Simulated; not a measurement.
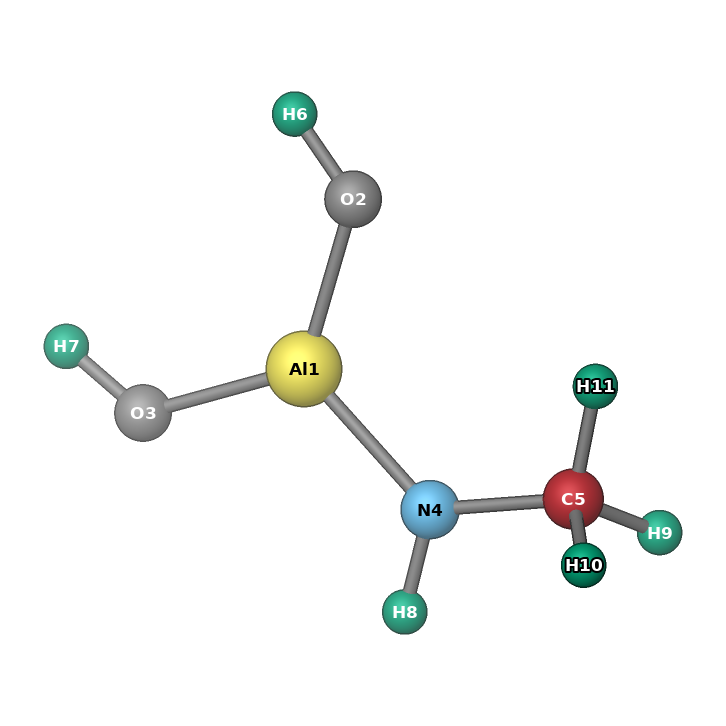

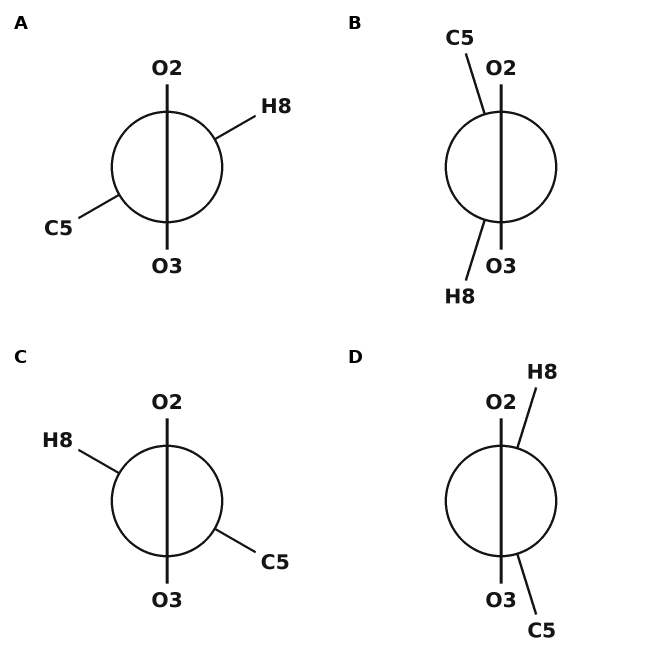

Depth is shown by fading: the farther an atom, the more it takes the colour of the background. Bonds that would overlap in a projection are set slightly apart. The computed structure is the end point of a PBE0-D4/def2-TZVP optimisation.

### Which Newman projection shows the view along Al1–N4, with Al1 in front?

B. The torsion angle O2–Al1–N4–C5 is 0°, synperiplanar (eclipsed).

Cost: the PBE0-D4/def2-TZVP relaxation behind this (11 atoms in its input) took 43 s of wall time on 8 threads of Intel Xeon at 2.5 GHz. The host was shared, so the time is rough. The program was a development build.
